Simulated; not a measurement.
**Ru/BeO/Ir: conductance for both polarities**

Wanted: the change of resistance of Ru/BeO/Ir with the barrier's polarity. The lower electrode is Ru hcp(0001), the upper one Ir fcc(111); the barrier is BeO wurtzite(0001) (whole bilayers). In the first transport cell, after relaxation, the nearest pair of electrode and barrier is Ru–O at 2.14 Å, along the normal, at the lower face and Ir–Be at 2.51 Å, along the normal, at the upper one. All share a net of side 2.71 Å, which strains the lower electrode by -0.4 %, the upper one by -1.0 % and the barrier by +0.0 %, against typed lattice constants near PBE's. The first steps treat the bulk electrodes alone.

Method: PBE DFT, plane waves, PAW files, in the first sound run; inputs show where later runs differ.

## Step 1: The structure

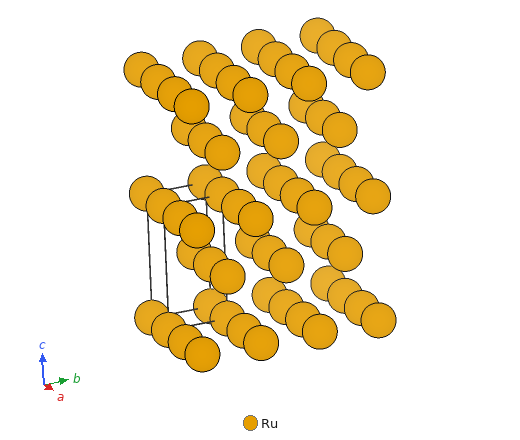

The starting structure, seen slightly off an axis (ruthenium orange). 3×3×2 cells are drawn. Some periodic images of atoms are drawn too.

Structure file:

```cif
data_structure
_symmetry_space_group_name_H-M 'P 1'
_symmetry_Int_Tables_number 1
_cell_length_a 2.7100
_cell_length_b 2.7100
_cell_length_c 4.3010
_cell_angle_alpha 90.000
_cell_angle_beta 90.000
_cell_angle_gamma 120.000
_cell_volume 27.36
loop_
_atom_site_label
_atom_site_type_symbol
_atom_site_fract_x
_atom_site_fract_y
_atom_site_fract_z
_atom_site_occupancy
Ru1 Ru 0.00000 0.00000 0.00000 1
Ru2 Ru 0.33333 0.66667 0.50000 1
```

## Step 2: Layer spacing of the electrode, 2 atoms, electrode Ru hcp(0001)

The electrode is held to the junction's net and relaxed along the normal; its spacing is used for the ideal lead layers.

Contents of input.yaml:

```yaml
crystal:
  lattice:
    - [2.71, 0.0, 0.0]
    - [-1.355, 2.3469288443, 0.0]
    - [0.0, 0.0, 4.3010404412]
  atoms:
    - { symbol: Ru, position: [0.0, 0.0, 0.0] }
    - { symbol: Ru, position: [0.3333333333, 0.6666666667, 0.5] }
kpoints:
  mp_grid: { grid: [18, 18, 7] }
scf:
  occupations: { method: fermi_dirac, width: 0.1 }
  max_iter: 150
hamiltonian:
  xc: pbe
relax:
  f_tol: 0.01
  max_steps: 40
  cell: { fix: [a, b, angles] }
```

Command:

```console
> dft run input.yaml --threads 4 --pin off --max-ram 12288MiB --backend cpu --events-out ev --progress --plain --runs-dir out
```

Numbers of over 12 decimals in the logs are rounded to 6 here.

The log of the run:

```text
Engine: dft, aarch64-unknown-linux-gnu
Pseudopotentials: kind: paw
Pseudopotential: Ru, paw, valence charge 16, recommended cutoff 420 eV (normal), Ru.paw
Functional definition: PBE
  parameter kappa = 0.804
  parameter beta = 0.066725
  exchange = pbe_x(kappa = kappa, mu = beta*pi^2/3)
  correlation = pbe_c(beta = beta)
Crystal: 2 atoms, lattice volume = 27.355 Å³
Basis set: ecut = 420 eV, 537 PW (Γ), exchange–correlation on 40×40×60 points (8 copies of the dense FFT grid, shifted against one another)
Bands: 20, of which v1, the nominal top of the filled ones, is band 16 counted from 1 (15 counted from 0)
Symmetry: 24 space group operations
Space group: P63/mmc (ITA 194), of the structure as read, at distance tolerance 3.0e-5 Å
k-points: 148 of 2268
Non-local potential: Ru, projectors of the file, l = 0: 3, l = 1: 2, l = 2: 2, l = 3: 1
PAW form: soft (Blöchl's): semilocal exchange-correlation on the pseudo side does not see the compensation charge
PAW one-centre angular grid: Ru, 590 points (default); XC on 64 Gauss nodes
Initial density: superposition of atomic densities (neutral atoms: chi_scale 0, normalization atom), corrected by the library's trained network
Initial wavefunctions: pseudopotential atomic-orbital guess
Functional: x = pbe(κ = 0.804, μ = 0.219515), c = pbe(β = 0.066725)
SCF iter   1: F=—  HF=-11757.397726 eV  |F-HF|=—  |Δ(HF+E_count)|=         —  Δρ=6.44e-3  dr2=2.21e-3  ethr=1.77e-3  ⟨swp⟩=5.0  Hψ=11429  notcnv=0
preconditioner: auto → none  [metal: Δε(μ)=0.046 eV  Ē_g=5.777 eV  σ=0.100 eV  W_gap=0.11  n_scr=8 (ndim 8)  ℏωp=28.4 eV  f_vac=0.000  D(μ)=1.73/eV (n_scr^D=22)  sad-step TF]
SCF iter   2: F=—  HF=-11757.400317 eV  |F-HF|=—  |Δ(HF+E_count)|=   2.59e-3  Δρ=3.80e-3  dr2=8.04e-4  ethr=6.91e-6  ⟨swp⟩=2.0  Hψ=6467  notcnv=0
SCF iter   3: F=—  HF=-11757.401412 eV  |F-HF|=—  |Δ(HF+E_count)|=   1.09e-3  Δρ=2.53e-4  dr2=2.86e-6  ethr=2.51e-6  ⟨swp⟩=2.0  Hψ=4073  notcnv=0
SCF iter   4: F=—  HF=-11757.401450 eV  |F-HF|=—  |Δ(HF+E_count)|=   3.81e-5  Δρ=1.00e-4  dr2=4.91e-7  ethr=8.93e-9  ⟨swp⟩=2.0  Hψ=5355  notcnv=0
SCF iter   5: F=—  HF=-11757.401451 eV  |F-HF|=—  |Δ(HF+E_count)|=   8.10e-7  Δρ=2.55e-5  dr2=1.29e-7  ethr=1.54e-9  ⟨swp⟩=2.0  Hψ=5343  notcnv=0
SCF iter   6: F=-11757.401451 eV  HF=-11757.401451 eV  |F-HF|=8.51e-10  |Δ(HF+E_count)|=   4.37e-8  Δρ=3.39e-6  dr2=2.13e-9  ethr=3.13e-10  ⟨swp⟩=4.0  Hψ=9577  notcnv=0
SCF 1 converged in 6 iterations: F = -11757.401451 eV  dr2 = 2.13e-9
  greatest PAW one-centre occupation: 0.998 electrons in one spin orbital (limit 2), on the Ru atom at site 1 (counted from 0), in its partial waves of l = 0
relax step   1: F+E_penalty+E_count = -11757.40145110 eV  Δ(F+E_penalty+E_count) = +0.000e0 eV  max|allowed force component| = 9.252e-18 eV/Å  Δτ_max = 0.0000 Å  P = +2.198 GPa  Ω = 27.355 Å³  fix = [a, b, alpha, beta, gamma]  reactions: a +2.896, b +2.896 GPa  (6 SCF iters, dr2 threshold 1.00e-7 eV, accepted)
Crystal: 2 atoms, lattice volume = 27.417 Å³
Initial density: handed on by an earlier stage of this run
Initial wavefunctions: those handed on with the density
iter 1 solved again at ethr=4.80e-8 eV; its pass at ethr=3.10e-3 eV (dr2=1.54e-5 eV) is discarded
SCF iter   1: F=—  HF=-11757.401420 eV  |F-HF|=—  |Δ(HF+E_count)|=         —  Δρ=2.23e-4  dr2=8.18e-6  ethr=4.80e-8  ⟨swp⟩=3.2  Hψ=15939  notcnv=0
preconditioner: auto → none  [metal: Δε(μ)=0.033 eV  Ē_g=5.759 eV  σ=0.100 eV  W_gap=0.08  n_scr=8 (ndim 8)  ℏωp=28.4 eV  f_vac=0.000  D(μ)=1.73/eV (n_scr^D=22)]
SCF iter   2: F=—  HF=-11757.401455 eV  |F-HF|=—  |Δ(HF+E_count)|=   3.47e-5  Δρ=1.01e-4  dr2=1.02e-6  ethr=2.56e-8  ⟨swp⟩=2.1  Hψ=4074  notcnv=0
iter 3 did not close the SCF: its close was put off for the readings that it lacked (scf_convergence_deferred on its scf_iter line)
SCF iter   3: F=-11757.401455 eV  HF=-11757.401455 eV  |F-HF|=8.17e-9  |Δ(HF+E_count)|=   1.59e-7  Δρ=2.34e-5  dr2=7.67e-8  ethr=3.19e-9  ⟨swp⟩=1.4  Hψ=3674  notcnv=0
iter 4 did not close the SCF: its close was put off for the readings that it lacked (scf_convergence_deferred on its scf_iter line)
SCF iter   4: F=-11757.401455 eV  HF=-11757.401455 eV  |F-HF|=2.78e-10  |Δ(HF+E_count)|=   1.01e-8  Δρ=3.12e-6  dr2=5.57e-10  ethr=2.40e-10  ⟨swp⟩=2.0  Hψ=4221  notcnv=0
iter 5 did not close the SCF: its close was put off for the readings that it lacked (scf_convergence_deferred on its scf_iter line)
SCF iter   5: F=-11757.401455 eV  HF=-11757.401455 eV  |F-HF|=3.64e-12  |Δ(HF+E_count)|=  2.66e-10  Δρ=2.50e-7  dr2=6.90e-12  ethr=1.74e-12  ⟨swp⟩=2.1  Hψ=5032  notcnv=0
SCF iter   6: F=-11757.401455 eV  HF=-11757.401455 eV  |F-HF|=0.00e0  |Δ(HF+E_count)|=    0.00e0  Δρ=4.28e-8  dr2=2.45e-13  ethr=1.00e-12  ⟨swp⟩=1.1  Hψ=6530  notcnv=0
SCF 2 converged in 6 iterations: F = -11757.401455 eV  dr2 = 2.45e-13
relax step   2: F+E_penalty+E_count = -11757.40145506 eV  Δ(F+E_penalty+E_count) = -3.952e-6 eV  max|allowed force component| = 6.708e-17 eV/Å  Δτ_max = 0.0000 Å  P = +1.457 GPa  Ω = 27.417 Å³  energy of the carried Pulay correction = -2.877e-5 eV  fix = [a, b, alpha, beta, gamma]  reactions: a +2.500, b +2.500 GPa  (6 SCF iters, dr2 threshold 2.00e-7 eV, accepted)
Crystal: 2 atoms, lattice volume = 27.390 Å³
iter 1 solved again at ethr=9.80e-9 eV; its pass at ethr=3.10e-3 eV (dr2=3.13e-6 eV) is discarded
SCF iter   1: F=—  HF=-11757.401485 eV  |F-HF|=—  |Δ(HF+E_count)|=         —  Δρ=9.77e-5  dr2=1.56e-6  ethr=9.80e-9  ⟨swp⟩=3.2  Hψ=16048  notcnv=0
preconditioner: auto → none  [metal: Δε(μ)=0.039 eV  Ē_g=5.767 eV  σ=0.100 eV  W_gap=0.10  n_scr=8 (ndim 8)  ℏωp=28.4 eV  f_vac=0.000  D(μ)=1.73/eV (n_scr^D=22)]
iter 2 did not close the SCF: its close was put off for the readings that it lacked (scf_convergence_deferred on its scf_iter line)
SCF iter   2: F=-11757.401521 eV  HF=-11757.401521 eV  |F-HF|=2.85e-8  |Δ(HF+E_count)|=   3.57e-5  Δρ=4.42e-5  dr2=1.94e-7  ethr=4.88e-9  ⟨swp⟩=2.1  Hψ=4098  notcnv=0
iter 3 did not close the SCF: its close was put off for the readings that it lacked (scf_convergence_deferred on its scf_iter line)
SCF iter   3: F=-11757.401521 eV  HF=-11757.401521 eV  |F-HF|=1.45e-9  |Δ(HF+E_count)|=   3.31e-8  Δρ=1.04e-5  dr2=1.49e-8  ethr=6.07e-10  ⟨swp⟩=1.3  Hψ=3514  notcnv=0
iter 4 did not close the SCF: its close was put off for the readings that it lacked (scf_convergence_deferred on its scf_iter line)
SCF iter   4: F=-11757.401521 eV  HF=-11757.401521 eV  |F-HF|=4.91e-11  |Δ(HF+E_count)|=   2.03e-9  Δρ=1.33e-6  dr2=1.02e-10  ethr=4.65e-11  ⟨swp⟩=2.1  Hψ=4249  notcnv=0
iter 5 did not close the SCF: its close was put off for the readings that it lacked (scf_convergence_deferred on its scf_iter line)
SCF iter   5: F=-11757.401521 eV  HF=-11757.401521 eV  |F-HF|=0.00e0  |Δ(HF+E_count)|=  4.73e-11  Δρ=1.16e-7  dr2=1.12e-12  ethr=1.00e-12  ⟨swp⟩=2.1  Hψ=3613  notcnv=0
SCF iter   6: F=-11757.401521 eV  HF=-11757.401521 eV  |F-HF|=3.64e-12  |Δ(HF+E_count)|=    0.00e0  Δρ=2.22e-8  dr2=6.09e-14  ethr=1.00e-12  ⟨swp⟩=1.0  Hψ=6512  notcnv=0
SCF 3 converged in 6 iterations: F = -11757.401521 eV  dr2 = 6.09e-14
relax step   3: F+E_penalty+E_count = -11757.40152099 eV  Δ(F+E_penalty+E_count) = -6.593e-5 eV  max|allowed force component| = 4.626e-17 eV/Å  Δτ_max = 0.0000 Å  P = +1.781 GPa  Ω = 27.390 Å³  energy of the carried Pulay correction = -1.614e-5 eV  fix = [a, b, alpha, beta, gamma]  reactions: a +2.673, b +2.673 GPa  (6 SCF iters, dr2 threshold 2.00e-7 eV, accepted)
Initial wavefunctions: pseudopotential atomic-orbital guess (no wavefunctions were taken with the density)
iter 1 solved again at ethr=1.36e-8 eV; its pass at ethr=3.10e-3 eV (dr2=4.36e-6 eV) is discarded
SCF iter   1: F=—  HF=-11757.401500 eV  |F-HF|=—  |Δ(HF+E_count)|=         —  Δρ=4.25e-6  dr2=9.34e-10  ethr=1.36e-8  ⟨swp⟩=3.0  Hψ=20813  notcnv=0
SCF iter   2: F=—  HF=-11757.401537 eV  |F-HF|=—  |Δ(HF+E_count)|=   3.65e-5  Δρ=2.55e-6  dr2=3.07e-10  ethr=2.92e-12  ⟨swp⟩=3.0  Hψ=7340  notcnv=0
SCF iter   3: F=—  HF=-11757.401537 eV  |F-HF|=—  |Δ(HF+E_count)|=  6.18e-11  Δρ=8.78e-7  dr2=3.02e-11  ethr=1.00e-12  ⟨swp⟩=2.4  Hψ=3898  notcnv=0
iter 4 did not close the SCF: its close was put off for the readings that it lacked (scf_convergence_deferred on its scf_iter line)
SCF iter   4: F=-11757.401537 eV  HF=-11757.401537 eV  |F-HF|=1.82e-12  |Δ(HF+E_count)|=  2.36e-11  Δρ=7.26e-8  dr2=7.61e-13  ethr=1.00e-12  ⟨swp⟩=1.0  Hψ=2960  notcnv=0
iter 5 did not close the SCF: its close was put off for the readings that it lacked (scf_convergence_deferred on its scf_iter line)
SCF iter   5: F=-11757.401537 eV  HF=-11757.401537 eV  |F-HF|=1.82e-12  |Δ(HF+E_count)|=    0.00e0  Δρ=2.89e-8  dr2=1.13e-13  ethr=1.00e-12  ⟨swp⟩=1.0  Hψ=2960  notcnv=0
iter 6 did not close the SCF: its close was put off for the readings that it lacked (scf_convergence_deferred on its scf_iter line)
SCF iter   6: F=-11757.401537 eV  HF=-11757.401537 eV  |F-HF|=1.82e-12  |Δ(HF+E_count)|=  1.82e-12  Δρ=5.36e-9  dr2=2.91e-15  ethr=1.00e-12  ⟨swp⟩=1.0  Hψ=2960  notcnv=0
iter 7 did not close the SCF: its close was put off for the readings that it lacked (scf_convergence_deferred on its scf_iter line)
SCF iter   7: F=-11757.401537 eV  HF=-11757.401537 eV  |F-HF|=0.00e0  |Δ(HF+E_count)|=  3.64e-12  Δρ=9.86e-10  dr2=1.01e-16  ethr=1.00e-12  ⟨swp⟩=1.0  Hψ=2960  notcnv=0
SCF iter   8: F=-11757.401537 eV  HF=-11757.401537 eV  |F-HF|=1.82e-12  |Δ(HF+E_count)|=    0.00e0  Δρ=1.70e-10  dr2=1.87e-18  ethr=1.00e-12  ⟨swp⟩=2.0  Hψ=8310  notcnv=0
SCF 4 converged in 8 iterations: F = -11757.401537 eV  dr2 = 1.87e-18
relax step   4: F+E_penalty+E_count = -11757.40153685 eV  Δ(F+E_penalty+E_count) = -1.586e-5 eV  max|allowed force component| = 5.551e-17 eV/Å  Δτ_max = 0.0000 Å  P = +1.780 GPa  Ω = 27.390 Å³  fix = [a, b, alpha, beta, gamma]  reactions: a +2.672, b +2.672 GPa  stress off target by 4.46e-3 GPa on what of the cell is left free  SCF on the basis re-selected at this cell (its energy is not comparable with the rows above)  (8 SCF iters)
basis re-selected at this cell: Δ(F+E_penalty+E_count) = -1.586e-5 eV, ΔP = -0.001 GPa vs the last step (what re-selecting the basis moved, of the pressure what is left beyond the Pulay correction that the steps carried, after the strain that the cell walked since its last selection, with what the two solves' SCF thresholds leave and, on support functions, any second-order correction that the steps lacked; it is no m [...]
SCF converged after 8 iterations
Free energy (F): -11757.401537 eV
Harris-Foulkes:  -11757.401537 eV  (|F-HF|=1.82e-12)
Internal energy: -11757.344706 eV  (E = F + TS)
E sigma→0 (E₀):  -11757.373122 eV
Entropy (-TS):   -0.056831 eV (-28.415 meV/atom)
Fermi energy:    23.287237 eV
--- Per-component energies (eV) ---
  E_band       = -113.147444
  E_kinetic    = 1028.130110
  E_local      = -2533.222420  (includes V_loc(G=0)·N_el)
  E_nonlocal   = 685.872066
  E_hartree    = 813.874049
  E_xc         = -381.164941
  E_vxc        = -478.551838  (∫ρ·V_xc dr)
  E_paw        = -6921.332383  (= ΣΔE_a)
  E_vpaw       = -443.123075  (= ΣTr[D̂ρ^β])
  E_aug_tail   = -0.000384  (compensation charges beyond the density's cutoff)
  E_ewald      = -4449.500803
  E_smearing   = -0.056831  (= −TS)
  E_closure    = -0.000000  (closes the sum)
  Σ components = -11757.401537   (vs F -11757.401537, Δ=0.00e0)
--- Forces (eV/Å), atoms counted from 1 ---
  atom   1  Ru     0.00000000     0.00000000    -0.00000000
  atom   2  Ru    -0.00000000    -0.00000000     0.00000000
  max |Σ_I F_I| component: 1.85e-17 eV/Å
--- Stress (GPa, compression-positive) ---
        2.671904       0.000000       0.000000
        0.000000       2.671904      -0.000000
        0.000000      -0.000000      -0.004455
  P = ⅓ Tr σ = 1.7798 GPa (17.798 kbar)
--- Band table (eV; the first three rows and the last of 148) ---
  k-point 0: bands = [... 12 lower, 20.8464, 21.3780, 21.3780, 21.9343, 21.9343, 24.4453, 24.4453, 24.5078]
  k-point 1: bands = [... 12 lower, 20.7390, 21.2522, 21.2522, 22.2225, 22.2225, 23.7866, 24.4502, 24.4502]
  k-point 2: bands = [... 12 lower, 20.4960, 20.9635, 20.9635, 22.2974, 22.8381, 22.8381, 24.3683, 24.3683]
  k-point 147: bands = [... 12 lower, 20.5794, 20.5794, 21.9904, 22.3352, 24.4893, 24.4893, 31.5636, 31.5636]
--- Relaxed structure (3 steps of the walk, 3 accepted, 1 SCFs on fresh bases) ---
  F+E_penalty+E_count = -11757.40153685 eV   max|allowed force component| = 5.551e-17 eV/Å   (the final SCF, on the basis selected at the relaxed cell)
  cell:  # Å, volume = 27.3899 Å³
    - [2.710000, 0, 0]
    - [-1.355000, 2.346929, 0]
    - [0, 0, 4.306475]
  atoms:
    - { symbol: Ru, position: [9.251858539620026e-18, -5.0885221963063406e-17, 0] }
    - { symbol: Ru, position: [0.333333, 0.666667, 0.5] }
```

Wall time 4.7 s (4 threads of Arm Neoverse V1, shared host); peak memory 0.37 GiB.

Step by step:

| step | energy less that of the first step (eV) | largest force component (eV/Å) | pressure (GPa) | volume (Å³) |
| --- | --- | --- | --- | --- |
| 1 | 0.0000 | 0.0000 | 2.20 | 27.36 |
| 2 | 0.0000 | 0.0000 | 1.46 | 27.42 |
| 3 | -0.0001 | 0.0000 | 1.78 | 27.39 |
| 4* | -0.0001 | 0.0000 | 1.78 | 27.39 |

Relaxation steps marked * repeat the geometry before them on a plane-wave basis chosen anew for their cell, so energy and pressure can jump there.

The run keeps the 24 symmetry operations that it works with, so distortions that break them were not tested.

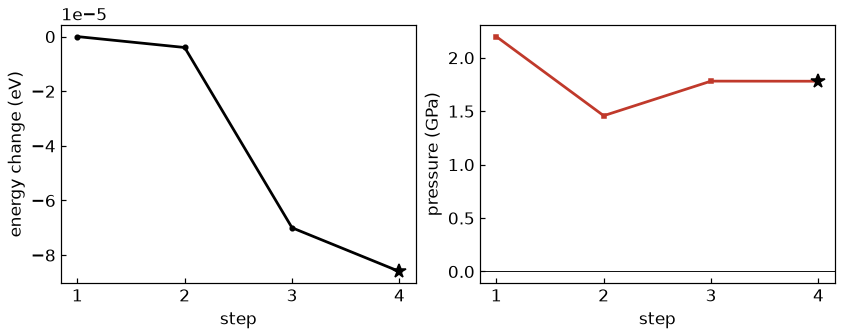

Energy and pressure along the relaxation. Stars mark steps on a basis chosen anew.

| conventional cell, symmetrised | before | after | change |
| --- | --- | --- | --- |
| a (Å) | 2.710 | 2.710 | +0.0 % |
| b (Å) | 2.710 | 2.710 | +0.0 % |
| c (Å) | 4.301 | 4.306 | +0.1 % |
| volume (Å³/atom) | 13.68 | 13.69 | +0.1 % |

Final coordinates:

```cif
data_structure
_symmetry_space_group_name_H-M 'P 1'
_symmetry_Int_Tables_number 1
_cell_length_a 2.7100
_cell_length_b 2.7100
_cell_length_c 4.3065
_cell_angle_alpha 90.000
_cell_angle_beta 90.000
_cell_angle_gamma 120.000
_cell_volume 27.39
loop_
_atom_site_label
_atom_site_type_symbol
_atom_site_fract_x
_atom_site_fract_y
_atom_site_fract_z
_atom_site_occupancy
Ru1 Ru 0.00000 0.00000 0.00000 1
Ru2 Ru 0.33333 0.66667 0.50000 1
```

This step gave:

| Property | Result |
| --- | --- |
| free energy | -11757.4015 eV |
| Fermi energy | 23.29 eV |
| pressure | 1.780 GPa |

The cell grew by 0.1 % in volume.

(Continued in part 2 of 7.)

[Logs are printed without paths, hosts, clocks, repeated set-up lines and the standing remarks that a program may print on its own settings, such as how far it seeks lower states.]

[Hosts, paths, dates, database ids (printed as entryN), source tags and the programs' standing remarks are cut or masked in the printed files.]
